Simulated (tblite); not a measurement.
## CH3Al2Cl3F2: geometry relaxation

- system: CH3Al2Cl3F2
- method: GFN2-xTB geometry optimisation, gas phase (tblite 0.8.0)

It belongs to a series of runs on one base structure; here: H on Al replaced by CH2F.

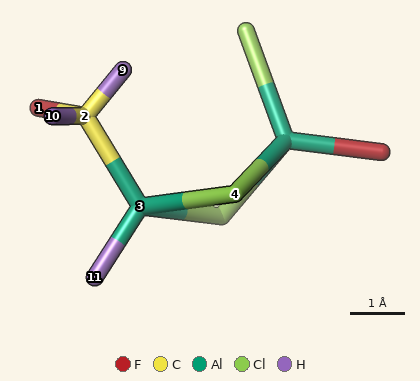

Figure 1. The starting structure (stick view, seen on its broad side; atoms are numbered from 1 in the order of the input). Sticks mark near contacts. Bond lengths as drawn: Al–C 1.97 Å, Al–Cl 2.18 to 2.23 Å, Al–F 1.79 Å, Al–H 1.59 Å, C–F 1.38 Å and C–H 1.11 to 1.12 Å.

### Input file
```
{"job": {"kind": "relax", "xc": "GFN2-xTB", "basis": "xTB"}, "charge": 0, "multiplicity": 1}
F      1.799800    -2.045400     0.450100
C      1.487300    -0.703400     0.571100
Al     0.697000     0.096900    -1.042200
Cl    -0.317200     1.992600    -0.458700
Al    -2.002900     0.667100     0.135900
F     -3.630300     1.391200    -0.063200
Cl    -1.645200    -0.399700     2.008500
Cl    -1.338900    -0.606500    -1.551900
H      0.844700    -0.475900     1.448700
H      2.440800    -0.150600     0.765300
H      1.670400     0.236400    -2.289400
```

The first line tells a small driver script what to run in tblite; the rest is the geometry in Å.

Launched with:
```bash
OMP_NUM_THREADS=1 python <driver script> task.json out
```

### What the program printed
```
step      E/eV     max force
  0    -794.96528    2.457
  1    -795.20183    1.822
  2    -795.39839    2.367
  3    -795.46902    0.456
  4    -795.48995    0.409
  5    -795.52926    0.682
  6    -795.55404    0.574
  7    -795.58814    0.462
  8    -795.60830    0.461
  9    -795.64621    0.714
 10    -795.67950    0.759
 11    -795.71085    0.467
 12    -795.72998    0.447
 13    -795.74484    0.377
 14    -795.76277    0.520
 15    -795.77745    0.379
 16    -795.78598    0.312
 17    -795.79407    0.288
 18    -795.80417    0.325
 19    -795.81774    0.376
 20    -795.83124    0.315
 21    -795.84201    0.312
 22    -795.85077    0.227
 23    -795.85869    0.268
 24    -795.86577    0.246
 25    -795.87140    0.277
 26    -795.87671    0.286
 27    -795.88246    0.288
 28    -795.88951    0.295
 29    -795.90301    0.270
 30    -795.91582    0.355
 31    -795.93893    0.432
 32    -795.96920    0.412
 33    -795.99101    0.388
 34    -795.99464    0.658
 35    -796.02183    0.355
 36    -796.03844    0.314
 37    -796.06793    0.484
 38    -796.08340    0.532
 39    -796.10352    0.397
 40    -796.12122    0.336
 41    -796.13463    0.361
 42    -796.14067    0.236
 43    -796.14596    0.231
 44    -796.15070    0.182
 45    -796.15577    0.236
 46    -796.16216    0.183
 47    -796.17045    0.283
 48    -796.17871    0.294
 49    -796.18604    0.255
 50    -796.19173    0.191
 51    -796.19641    0.181
 52    -796.20193    0.210
 53    -796.20666    0.171
 54    -796.20903    0.121
 55    -796.21011    0.103
 56    -796.21112    0.089
 57    -796.21270    0.090
 58    -796.21389    0.109
 59    -796.21573    0.128
 60    -796.21717    0.103
 61    -796.21807    0.057
 62    -796.21846    0.059
 63    -796.21875    0.056
 64    -796.21923    0.076
 65    -796.21988    0.088
 66    -796.22050    0.061
 67    -796.22087    0.053
 68    -796.22113    0.049
 69    -796.22144    0.058
 70    -796.22195    0.085
 71    -796.22260    0.095
 72    -796.22317    0.063
 73    -796.22354    0.041
 74    -796.22379    0.031
 75    -796.22398    0.042
 76    -796.22412    0.034
 77    -796.22422    0.028
 78    -796.22432    0.029
 79    -796.22441    0.034
 80    -796.22451    0.039
 81    -796.22463    0.034
 82    -796.22476    0.038
 83    -796.22487    0.026
 84    -796.22494    0.014
 85    -796.22496    0.012
 86    -796.22498    0.013
 87    -796.22502    0.020
 88    -796.22508    0.030
 89    -796.22517    0.035
 90    -796.22525    0.026
 91    -796.22530    0.015
 92    -796.22532    0.016
 93    -796.22535    0.016
 94    -796.22537    0.017
 95    -796.22541    0.022
 96    -796.22546    0.024
 97    -796.22551    0.020
 98    -796.22556    0.018
 99    -796.22560    0.019
100    -796.22565    0.021
101    -796.22573    0.025
102    -796.22585    0.025
103    -796.22594    0.018
104    -796.22598    0.007
```

### Trajectory as extended XYZ (Å, eV, eV/Å), 10 of the 105 frames kept, from step=0 to step=104
```
11
Properties=species:S:1:pos:R:3:forces:R:3 step=0 energy=-794.96528
F     1.7998   -2.0454    0.4501   -0.0440  -0.0960   0.3880
C     1.4873   -0.7034    0.5711    0.1850   1.1110   0.1070
Al    0.6970    0.0969   -1.0422    0.3340   0.1620  -1.2290
Cl   -0.3172    1.9926   -0.4587    0.1020   0.1760   0.2830
Al   -2.0029    0.6671    0.1359   -1.8550   0.0970   1.1890
F    -3.6303    1.3912   -0.0632    2.2800  -0.9110   0.0910
Cl   -1.6452   -0.3997    2.0085   -0.5070   0.9350  -1.4190
Cl   -1.3389   -0.6065   -1.5519   -0.0250  -0.3490  -0.0680
H     0.8447   -0.4759    1.4487    0.4330  -0.7840   0.2630
H     2.4408   -0.1506    0.7653   -0.1470  -0.4680   0.0630
H     1.6704    0.2364   -2.2894   -0.7550   0.1260   0.3320
11
Properties=species:S:1:pos:R:3:forces:R:3 step=12 energy=-795.72998
F     1.7598   -2.0019    0.3719    0.0220   0.1610   0.0170
C     1.5239   -0.6324    0.6364    0.0280   0.0470  -0.1650
Al    0.6785    0.1055   -1.0676   -0.2860   0.0770   0.0600
Cl   -0.2863    1.9815   -0.2837    0.0880  -0.2200  -0.1160
Al   -1.9619    0.6233    0.1582   -0.1380  -0.0180   0.0060
F    -3.3468    1.3807   -0.3088    0.0290   0.0050  -0.1740
Cl   -1.8755   -0.2679    1.9723   -0.0160  -0.0030   0.0050
Cl   -1.3090   -0.7829   -1.4878    0.2760   0.2070   0.2840
H     1.0064   -0.6079    1.6159    0.0230  -0.0810  -0.1950
H     2.5187   -0.1935    0.8198    0.0910  -0.1370   0.0220
H     1.2975    0.3981   -2.4526   -0.1170  -0.0390   0.2550
11
Properties=species:S:1:pos:R:3:forces:R:3 step=23 energy=-795.85869
F     1.7714   -1.9607    0.1893    0.0730  -0.1330  -0.1700
C     1.6603   -0.6168    0.6041   -0.0240   0.1710   0.0340
Al    0.6508    0.1587   -0.9660   -0.0340  -0.0090  -0.1030
Cl   -0.3111    1.9637   -0.1650    0.0030  -0.0420   0.0170
Al   -2.0494    0.6371    0.1790   -0.0400   0.1040  -0.2150
F    -3.2149    1.4071   -0.6942   -0.0950  -0.0330   0.0570
Cl   -2.0676   -0.1803    2.0166   -0.1140   0.0340   0.2400
Cl   -1.2430   -0.9064   -1.1887    0.1550   0.0010   0.0150
H     1.0924   -0.6836    1.5516    0.1030   0.0410   0.0650
H     2.6842   -0.2979    0.8589   -0.1130  -0.1150  -0.0140
H     1.0323    0.4818   -2.4115    0.0850  -0.0180   0.0720
11
Properties=species:S:1:pos:R:3:forces:R:3 step=35 energy=-796.02183
F     1.6956   -1.7233   -0.3140    0.2330   0.2440  -0.1120
C     1.8563   -0.5976    0.6142   -0.1820   0.1240  -0.1580
Al    0.7391    0.1739   -0.8593    0.0490  -0.2540   0.0580
Cl   -0.3920    1.8584   -0.0369   -0.0360   0.3040  -0.0560
Al   -2.2252    0.6559    0.1648    0.0760   0.0030  -0.1180
F    -3.3084    1.2340   -0.9415    0.1230  -0.0900   0.0080
Cl   -2.6659    0.3250    2.1057   -0.0260  -0.0540   0.0430
Cl   -1.0930   -1.0238   -0.7606   -0.2710   0.0760  -0.0580
H     1.3528   -0.9558    1.5210    0.2380  -0.0270   0.1410
H     2.9307   -0.4925    0.7846   -0.1290  -0.2070   0.0110
H     1.1155    0.5485   -2.3040   -0.0760  -0.1190   0.2420
11
Properties=species:S:1:pos:R:3:forces:R:3 step=46 energy=-796.16216
F     1.7501   -1.4905   -0.5254    0.0410  -0.0690  -0.0540
C     1.9393   -0.5946    0.6472   -0.0460  -0.0470   0.1070
Al    0.6664    0.1238   -0.6993   -0.0010   0.0250  -0.1400
Cl   -0.4252    1.9227   -0.0352   -0.0290   0.0060   0.0670
Al   -2.2539    0.7260    0.1570    0.0610  -0.1250   0.1190
F    -3.1998    1.1444   -1.1227   -0.1080   0.0980  -0.0680
Cl   -2.8603    0.4514    2.0719    0.0420   0.0620  -0.1330
Cl   -1.1790   -1.0513   -0.6076    0.0040   0.0600   0.0660
H     1.5499   -1.1788    1.4879    0.0830  -0.1280   0.0470
H     3.0225   -0.5380    0.7434   -0.0400   0.1580  -0.0160
H     0.9955    0.4875   -2.1432   -0.0070  -0.0400   0.0050
11
Properties=species:S:1:pos:R:3:forces:R:3 step=58 energy=-796.21389
F     1.8430   -1.4428   -0.5814    0.0400   0.0570   0.0450
C     1.9146   -0.6554    0.6821   -0.0190  -0.0530  -0.0930
Al    0.6286    0.0986   -0.6464    0.0020  -0.0880   0.0220
Cl   -0.4195    1.9167    0.0044   -0.0500  -0.0360   0.0200
Al   -2.2836    0.7374    0.1175    0.0940   0.0050   0.0520
F    -3.1879    1.1932   -1.1815   -0.0310   0.0300  -0.0370
Cl   -2.9168    0.5447    2.0259   -0.0420   0.0230   0.0070
Cl   -1.2118   -1.0679   -0.5366    0.0000   0.0100  -0.0040
H     1.7393   -1.4001    1.4629   -0.0290   0.0190  -0.0040
H     2.9608   -0.3536    0.7308    0.0210   0.0330  -0.0070
H     0.9388    0.4320   -2.1037    0.0150  -0.0010  -0.0010
11
Properties=species:S:1:pos:R:3:forces:R:3 step=69 energy=-796.22144
F     1.9155   -1.4183   -0.6176    0.0030   0.0290   0.0180
C     1.9356   -0.6716    0.6658    0.0170   0.0030  -0.0080
Al    0.6111    0.0569   -0.6354    0.0320  -0.0250   0.0370
Cl   -0.4116    1.8826    0.0480   -0.0200  -0.0020   0.0310
Al   -2.2892    0.7537    0.1301   -0.0170   0.0030   0.0000
F    -3.1579    1.1952   -1.2024    0.0150   0.0050   0.0050
Cl   -3.0268    0.6210    2.0063    0.0050  -0.0050  -0.0240
Cl   -1.2391   -1.0870   -0.4969    0.0260   0.0240   0.0150
H     1.7957   -1.4469    1.4234   -0.0080   0.0080  -0.0050
H     2.9621   -0.3046    0.7385   -0.0460  -0.0190  -0.0300
H     0.9100    0.4217   -2.0858   -0.0070  -0.0200  -0.0410
11
Properties=species:S:1:pos:R:3:forces:R:3 step=81 energy=-796.22463
F     1.9465   -1.3859   -0.6497    0.0050  -0.0110   0.0160
C     1.9614   -0.6745    0.6506   -0.0020   0.0050   0.0340
Al    0.6045    0.0522   -0.6148   -0.0080   0.0110  -0.0020
Cl   -0.4033    1.8658    0.1277    0.0060   0.0010  -0.0060
Al   -2.2960    0.7582    0.1286    0.0140  -0.0030   0.0010
F    -3.0847    1.1999   -1.2519   -0.0010   0.0040  -0.0030
Cl   -3.1260    0.6571    1.9657   -0.0110  -0.0050   0.0000
Cl   -1.2340   -1.0986   -0.4185   -0.0030  -0.0060   0.0090
H     1.8282   -1.4679    1.3918    0.0110   0.0090  -0.0290
H     2.9822   -0.2972    0.7326   -0.0180  -0.0110  -0.0250
H     0.8265    0.3935   -2.0881    0.0070   0.0050   0.0060
11
Properties=species:S:1:pos:R:3:forces:R:3 step=92 energy=-796.22532
F     1.9357   -1.3883   -0.6549    0.0050   0.0010   0.0050
C     1.9677   -0.6763    0.6458   -0.0040  -0.0040   0.0000
Al    0.6001    0.0527   -0.6055   -0.0050   0.0060   0.0010
Cl   -0.4011    1.8670    0.1448    0.0030  -0.0040   0.0080
Al   -2.2929    0.7603    0.1313   -0.0050  -0.0050  -0.0070
F    -3.0532    1.1987   -1.2666   -0.0020   0.0010  -0.0030
Cl   -3.1727    0.6628    1.9449    0.0020   0.0030   0.0020
Cl   -1.2292   -1.1054   -0.3805   -0.0090   0.0000  -0.0060
H     1.8507   -1.4729    1.3847    0.0020   0.0050   0.0060
H     2.9879   -0.2960    0.7090    0.0100  -0.0020  -0.0120
H     0.8125    0.4000   -2.0790    0.0020  -0.0010   0.0060
11
Properties=species:S:1:pos:R:3:forces:R:3 step=104 energy=-796.22598
F     1.9102   -1.4097   -0.6488    0.0010   0.0030   0.0010
C     1.9840   -0.6767    0.6385   -0.0030   0.0020   0.0010
Al    0.5942    0.0507   -0.5874    0.0000  -0.0050  -0.0020
Cl   -0.4039    1.8567    0.1863    0.0050  -0.0020   0.0000
Al   -2.3008    0.7593    0.1267    0.0010   0.0040  -0.0060
F    -3.0296    1.1984   -1.2879   -0.0040   0.0040   0.0000
Cl   -3.2155    0.6772    1.9233   -0.0020  -0.0060   0.0020
Cl   -1.2360   -1.1084   -0.3736   -0.0040  -0.0010   0.0040
H     1.8906   -1.4596    1.3947    0.0010   0.0010   0.0030
H     3.0062   -0.2971    0.6598    0.0060  -0.0010  -0.0010
H     0.8058    0.4119   -2.0576    0.0000   0.0010  -0.0010
```

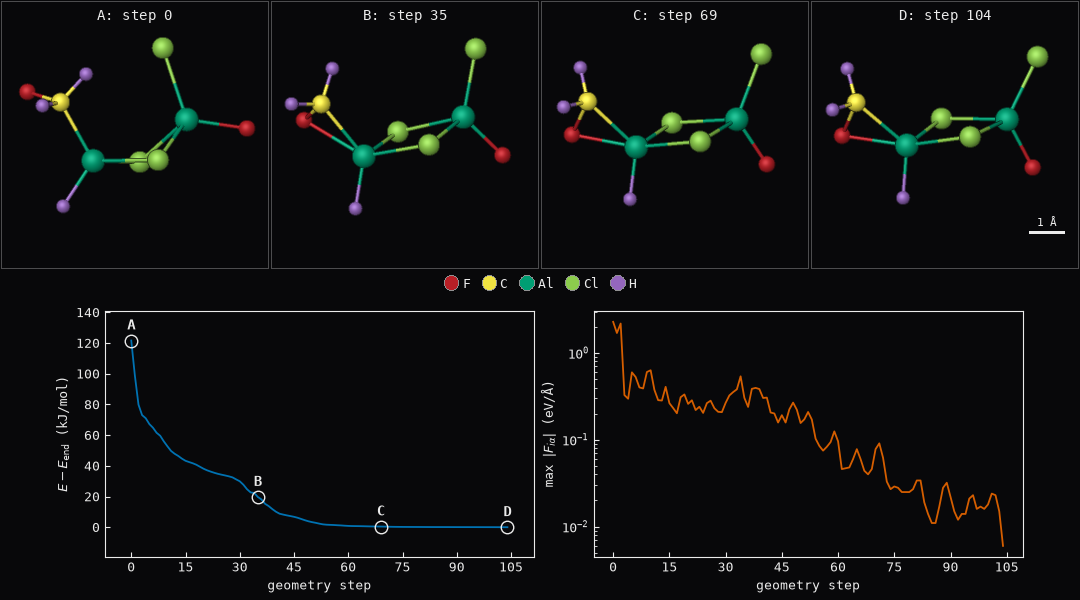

Figure 2. Frames of the relaxation (ball-and-stick view, seen at a tilt) above the curves, on which the letters mark them (steps are counted from 0).

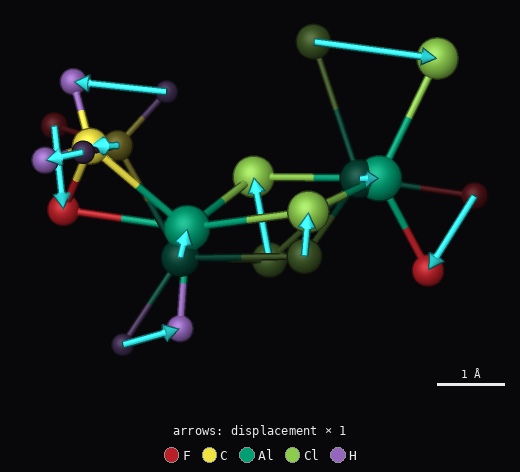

Figure 3. Start (faint) and end (solid) with the displacements as teal arrows, at true length (ball-and-stick view, seen at a tilt). The two geometries are laid on each other by the best rigid fit. The largest move after the best rigid fit is that of Cl7, 1.89 Å. By element the largest moves are Cl 1.89 Å, H 1.45 Å, F 1.35 Å, C 0.50 Å, Al 0.47 Å. Among the contacts that change: F1–Al3 2.834 → 1.967 Å, Al5–Cl7 2.185 → 2.018 Å, Al5–F6 1.792 → 1.651 Å, F1–C2 1.383 → 1.483 Å. New bonds form: F1–Al3 (2.83 → 1.97 Å). Among the angles that change: F1–C2–Al3 114.4° → 67.1°, Al3–C2–H9 109.4° → 128.9°, Al3–C2–H10 106.5° → 122.6°. The energy falls by 121.6 kJ/mol in 104 geometry steps. The largest force component goes from 2.3 to 0.006 eV/Å. (Atoms are counted from 1 in the order of the input.)

### Results in brief

| quantity | value |
| --- | --- |
| outcome | converged |
| total energy | −796.2260 eV |
| hardware | 1 CPU thread, shared host |
| wall time | 1.9 s |
| peak memory | 0.18 GiB |

Hardware used: one thread of Arm Neoverse N1. The machine was shared with other jobs.
